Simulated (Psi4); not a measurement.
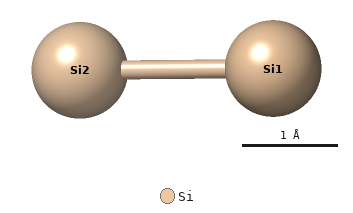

*The structure as given in the input (ball-and-stick view, seen at a tilt; atoms are numbered from 1 in the order of the input).*

Bond lengths as drawn: Si–Si 2.17 Å.

Geometry relaxation of Si2 (part 1 of 3)

System: Si2 (disilicon), multiplicity 3.
Method: M06-2X/cc-pVDZ, UKS (Psi4 1.11).

The geometry comes from this level: GFN2-xTB.

Log
```
Psi4 1.11 release

gradient() will perform analytic gradient computation.

   => Loading Basis Set <=

    Name: CC-PVDZ
    Role: ORBITAL
    Keyword: BASIS

         ---------------------------------------------------------
                                   SCF
                              UKS Reference
                        1 Threads,   1525 MiB Core
         ---------------------------------------------------------

  ==> Geometry <==

    Molecular point group: c1
    Full point group: D_inf_h

    Geometry (in Angstrom), charge = 0, multiplicity = 3:

       Center              X                  Y                   Z               Mass
    ------------   -----------------  -----------------  -----------------  -----------------
         SI           0.000000000000     0.000000000000    -1.087105000000    27.976926534650
         SI           0.000000000000     0.000000000000     1.087105000000    27.976926534650

  Running in c1 symmetry.

  Rotational constants: A = ************  B =      0.25493  C =      0.25493 [cm^-1]
  Rotational constants: A = ************  B =   7642.65429  C =   7642.65429 [MHz]
  Nuclear repulsion =   47.704100933819646

  Charge       = 0
  Multiplicity = 3
  Electrons    = 28
  Nalpha       = 15
  Nbeta        = 13

  ==> Algorithm <==

  SCF Algorithm Type is PK.
  DIIS enabled.
  MOM disabled.
  Fractional occupation disabled.
  Guess Type is SAD.
  Energy threshold   = 1.00e-08
  Density threshold  = 1.00e-08
  Integral threshold = 1.00e-12

  ==> Primary Basis <==

  Basis Set: CC-PVDZ
    Blend: CC-PVDZ
    Number of shells: 16
    Number of basis functions: 36
    Number of Cartesian functions: 38
    Spherical Harmonics?: true
    Max angular momentum: 2

  ==> DFT Potential <==

   => LibXC <=

    Version 7.1.2

   => Composite Functional: M06-2X <=

    Deriv               =              1
    GGA                 =           TRUE
    Meta                =           TRUE

    Exchange Hybrid     =           TRUE
    MP2 Hybrid          =          FALSE

   => Exchange Functionals <=

    1.0000   XC_HYB_MGGA_X_M06_2X

   => Exact (HF) Exchange <=

    0.5400               HF

   => Correlation Functionals <=

    1.0000   XC_MGGA_C_M06_2X

   => LibXC Density Thresholds  <==

    XC_MGGA_C_M06_2X:  1.00E-12
    XC_HYB_MGGA_X_M06_2X:  1.00E-15

   => Molecular Quadrature <=

    Radial Scheme          =       TREUTLER
    Pruning Scheme         =           NONE
    Nuclear Scheme         =       TREUTLER

    Blocking Scheme        =         OCTREE
    BS radius alpha        =              1
    Pruning alpha          =              1
    Radial Points          =             99
    Spherical Points       =            590
    Total Points           =         106628
    Total Blocks           =            898
    Max Points             =            256
    Max Functions          =             36
    Weights Tolerance      =       1.00E-15

  ==> Integral Setup <==

  Using in-core PK algorithm.
   Calculation information:
      Number of atoms:                   2
      Number of AO shells:              16
      Number of primitives:            100
      Number of atomic orbitals:        38
      Number of basis functions:        36

      Integral cutoff                 1.00e-12
      Number of threads:                 1

  Performing in-core PK
  Using 444222 doubles for integral storage.
  We computed 9316 shell quartets total.
  Whereas there are 9316 unique shell quartets.

  ==> DiskJK: Disk-Based J/K Matrices <==

    J tasked:                  Yes
    K tasked:                  Yes
    wK tasked:                  No
    Memory [MiB]:              866
    Schwarz Cutoff:          1E-12

  Cached 100.0% of DFT collocation blocks in 0.271 [GiB].

  Minimum eigenvalue in the overlap matrix is 1.1039464846E-02.
  Reciprocal condition number of the overlap matrix is 3.6219393538E-03.
    Using symmetric orthogonalization.

  ==> Pre-Iterations <==

  SCF Guess: Superposition of Atomic Densities via on-the-fly atomic UHF (no occupation information).

   -------------------------
    Irrep   Nso     Nmo
   -------------------------
     A         36      36
   -------------------------
    Total      36      36
   -------------------------

  ==> Iterations <==

                        Total Energy        Delta E     RMS |[F,P]|

   @UKS iter SAD:  -578.26082632755401   -5.78261e+02   0.00000e+00
   @UKS iter   1:  -578.77664234235101   -5.15816e-01   4.45076e-03 DIIS/ADIIS
   @UKS iter   2:  -578.79786819861215   -2.12259e-02   2.43310e-03 DIIS/ADIIS
   @UKS iter   3:  -578.80558541971914   -7.71722e-03   2.25335e-04 DIIS/ADIIS
   @UKS iter   4:  -578.80573848561721   -1.53066e-04   6.83183e-05 DIIS
   @UKS iter   5:  -578.80575362408638   -1.51385e-05   1.43896e-05 DIIS
   @UKS iter   6:  -578.80575436856543   -7.44479e-07   1.98105e-06 DIIS
   @UKS iter   7:  -578.80575438250958   -1.39441e-08   2.72954e-07 DIIS
   @UKS iter   8:  -578.80575438277390   -2.64322e-10   6.50132e-08 DIIS
   @UKS iter   9:  -578.80575438285450   -8.06040e-11   5.94685e-08 DIIS
   @UKS iter  10:  -578.80575438292908   -7.45786e-11   5.94789e-08 DIIS
   @UKS iter  11:  -578.80575438285348    7.56017e-11   5.94360e-08 DIIS
   @UKS iter  12:  -578.80575437411801    8.73547e-09   5.44231e-08 DIIS
   @UKS iter  13:  -578.80575434505545    2.90626e-08   1.56808e-07 DIIS
   @UKS iter  14:  -578.80575433519766    9.85779e-09   4.39479e-07 DIIS
   @UKS iter  15:  -578.80575433275339    2.44427e-09   4.91614e-07 DIIS
   @UKS iter  16:  -578.80575433276204   -8.64020e-12   3.79285e-07 DIIS
   @UKS iter  17:  -578.80575433288823   -1.26192e-10   1.83661e-07 DIIS
   @UKS iter  18:  -578.80575433295053   -6.23004e-11   3.49943e-08 DIIS
   @UKS iter  19:  -578.80575433295019    3.41061e-13   2.64292e-09 DIIS
  Energy and wave function converged.

  ==> Post-Iterations <==

   Electrons on quadrature grid:
      Nalpha   =   14.9999999359 ; deviation = -6.413e-08
      Nbeta    =   12.9999999322 ; deviation = -6.776e-08
      Ntotal   =   27.9999998681 ; deviation = -1.319e-07

   @Spin Contamination Metric:   3.924834474E-03
   @S^2 Expected:                2.000000000E+00
   @S^2 Observed:                2.003924834E+00
   @S   Expected:                1.000000000E+00
   @S   Observed:                1.000000000E+00

    Orbital Energies [Eh]
    ---------------------

    Alpha Occupied:

       1A    -67.054450     2A    -67.054448     3A     -5.581907
       4A     -5.581784     5A     -3.891271     6A     -3.890776
       7A     -3.890666     8A     -3.890201     9A     -3.884996
      10A     -3.884881    11A     -0.608162    12A     -0.433709
      13A     -0.279610    14A     -0.268797    15A     -0.252884

    Alpha Virtual:

      16A     -0.048394    17A     -0.035180    18A      0.083032
      19A      0.194802    20A      0.268630    21A      0.279850
      22A      0.284346    23A      0.323418    24A      0.335753
      25A      0.336572    26A      0.358122    27A      0.371352
      28A      0.378641    29A      0.386418    30A      0.447507
      31A      0.448001    32A      0.473611    33A      0.596906
      34A      0.619872    35A      0.634164    36A      0.889854

    Beta Occupied:

       1A    -67.049261     2A    -67.049261     3A     -5.579932
       4A     -5.579873     5A     -3.883245     6A     -3.883136
       7A     -3.883131     8A     -3.883007     9A     -3.880995
      10A     -3.879772    11A     -0.558074    12A     -0.377476
      13A     -0.230388

    Beta Virtual:

      14A     -0.118968    15A     -0.113407    16A     -0.020503
      17A     -0.012626    18A      0.091287    19A      0.216428
      20A      0.278990    21A      0.293497    22A      0.299620
      23A      0.341744    24A      0.365848    25A      0.369758
      26A      0.373187    27A      0.377563    28A      0.387060
      29A      0.388196    30A      0.466180    31A      0.470975
      32A      0.480123    33A      0.614099    34A      0.651088
      35A      0.656541    36A      0.927933

    Final Occupation by Irrep:
              A
    DOCC [    13 ]
    SOCC [     2 ]
    NA   [    15 ]
    NB   [    13 ]

  @UKS Final Energy:  -578.80575433295019

   => Energetics <=

    Nuclear Repulsion Energy =             47.7041009338196460
    One-Electron Energy =                -896.8134605318880404
    Two-Electron Energy =                 290.0404265011172242
    DFT Exchange-Correlation Energy =     -19.7368212359990451
    Empirical Dispersion Energy =           0.0000000000000000
    VV10 Nonlocal Energy =                  0.0000000000000000
    Total Energy =                       -578.8057543329503005

  UHF NO Occupations:
  HONO-2 :   13  A 1.9988610
  HONO-1 :   14  A 1.0000000
  HONO-0 :   15  A 1.0000000
  LUNO+0 :   16  A 0.0011390
  LUNO+1 :   17  A 0.0006742
  LUNO+2 :   18  A 0.0001472
  LUNO+3 :   19  A 0.0000012

Computation Completed

Properties will be evaluated at   0.000000,   0.000000,   0.000000 [a0]

Properties computed using the SCF density matrix

 Multipole Moments:

 ------------------------------------------------------------------------------------
     Multipole            Electronic (a.u.)      Nuclear  (a.u.)        Total (a.u.)
 ------------------------------------------------------------------------------------

 L = 1.  Multiply by 2.5417464519 to convert [e a0] to [Debye]
 Dipole X            :          0.0000000            0.0000000            0.0000000
 Dipole Y            :         -0.0000000            0.0000000           -0.0000000
 Dipole Z            :          0.0000000            0.0000000            0.0000000
 Magnitude           :                                                    0.0000000

 ------------------------------------------------------------------------------------

	total time  =          5 seconds =       0.08 minutes

         ------------------------------------------------------------
                                   SCF GRAD
         ------------------------------------------------------------

  ==> Geometry <==

    Molecular point group: c1
    Full point group: D_inf_h

    Geometry (in Angstrom), charge = 0, multiplicity = 3:

       Center              X                  Y                   Z               Mass
    ------------   -----------------  -----------------  -----------------  -----------------
         SI           0.000000000000     0.000000000000    -1.087105000000    27.976926534650
         SI           0.000000000000     0.000000000000     1.087105000000    27.976926534650

  Nuclear repulsion =   47.704100933819646

  ==> Basis Set <==

  Basis Set: CC-PVDZ
    Blend: CC-PVDZ
    Number of shells: 16
    Number of basis functions: 36
    Number of Cartesian functions: 38
    Spherical Harmonics?: true
    Max angular momentum: 2

  ==> DirectJKGrad: Integral-Direct SCF Gradients <==

    Gradient:                    1
    J tasked:                  Yes
    K tasked:                  Yes
    wK tasked:                  No
    Integrals threads:           1
    Schwarz Cutoff:          1E-12

   => Molecular Quadrature <=

    Radial Scheme          =       TREUTLER
    Pruning Scheme         =           NONE
    Nuclear Scheme         =       TREUTLER

    Blocking Scheme        =         OCTREE
    BS radius alpha        =              1
    Pruning alpha          =              1
    Radial Points          =             99
    Spherical Points       =            590
    Total Points           =         106628
    Total Blocks           =            898
    Max Points             =            256
    Max Functions          =             36
    Weights Tolerance      =       1.00E-15

  -Total Gradient:
     Atom            X                  Y                   Z
    ------   -----------------  -----------------  -----------------
       1       -0.000000000000    -0.000000000000    -0.004991477499
       2        0.000000000000    -0.000000000000     0.004991477499

	total time  =          2 seconds =       0.03 minutes

    			-----------------------------------------

    			 OPTKING 3.0: for geometry optimizations

    			        with contributions from

    			-----------------------------------------

	                            ===> Fragment 1 <==

	 Z (Atomic Numbers)          Masses                          Geom
	      14.000000            27.976927          0.00000000  0.00000000 -2.05433072
	      14.000000            27.976927          0.00000000  0.00000000  2.05433072

	 - Coordinate -           - BOHR/RAD -       - ANG/DEG -
	 R(1,2)           =         4.108661           2.174210

	        --- Internal Coordinate Step in ANG or DEG, aJ/ANG or AJ/DEG ---
	-------------------------------------------------------------------------------
	           Coordinate      Previous         Force          Change          New
	           ----------      --------        ------          ------        ------
	               R(1,2)       2.17421       -0.04112       -0.01294       2.16127
	-------------------------------------------------------------------------------

	                                 ==> Convergence Check <==

	Measures of convergence in internal coordinates in au.

	Criteria marked as inactive (o), active & met (*), and active & unmet ( ).

	----------------------------------------------------------------------------------------------~
	   Step    Total Energy     Delta E     Max Force     RMS Force      Max Disp      RMS Disp   ~
	----------------------------------------------------------------------------------------------~
	  Convergence Criteria              o    1.50e-05 *    1.00e-05 *    6.00e-05 *    4.00e-05 *~
	----------------------------------------------------------------------------------------------~
	     1    -578.80575433   -5.79e+02 o    4.99e-03      4.99e-03      2.44e-02      2.44e-02    ~
	----------------------------------------------------------------------------------------------

Next Geometry in Ang
	Fragment 1 (Ang)

	   Si   0.0000000000   0.0000000000  -1.0806364880
	   Si   0.0000000000   0.0000000000   1.0806364880

    Structure for next step:
    Molecular point group: c1
    Full point group: D_inf_h

    Geometry (in Angstrom), charge = 0, multiplicity = 3:

    SI           0.000000000000     0.000000000000    -1.080636487967
    SI           0.000000000000     0.000000000000     1.080636487967

gradient() will perform analytic gradient computation.

  ==> Geometry <==

    Molecular point group: c1
    Full point group: D_inf_h

    Geometry (in Angstrom), charge = 0, multiplicity = 3:
```

The Psi4 run behind this (2 atoms in its input) needed 20 s (wall time) on one thread of AMD EPYC 9R45 (Zen 5). The host was shared, so the time is rough.
